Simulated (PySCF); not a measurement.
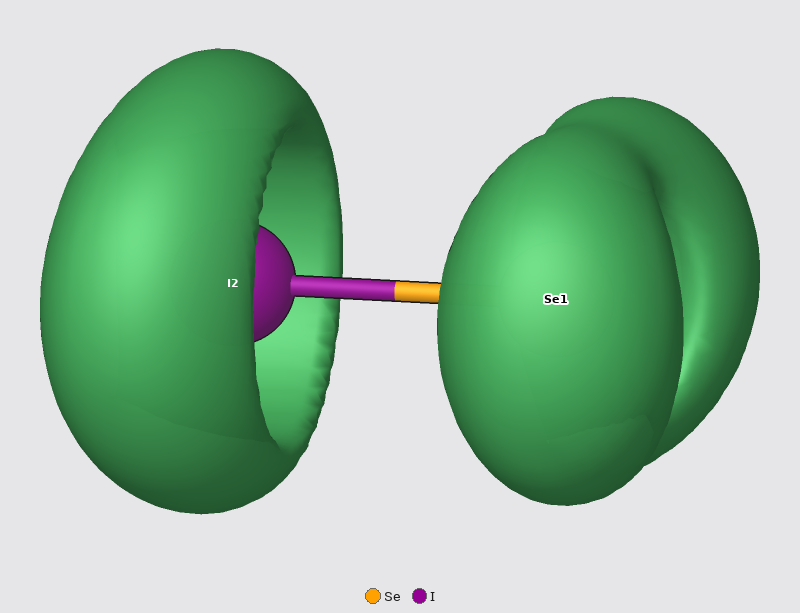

SeI (doublet). Isosurface of the ELF at 0.75 (green), seen from one side. Core shells and regions of very low density are left out.

Core potentials replace the inner electrons of I.

Theory: PySCF, PBE0/def2-TZVPP, non-relativistic Hamiltonian with scalar-relativistic core potentials where named, at a bond length of 2.452 Å.

```xyz
2

Se    0.0000    0.0000   -1.5045
I     0.0000    0.0000    0.9475
```

> Where are the electrons localised?

The ELF exceeds this value in one ring or bowl of non-bonding electrons around I and one ring or bowl of non-bonding electrons around Se.

Values along some short contacts:
Se–I (2.45 Å): the ELF peaks at about 0.70 between the atoms.
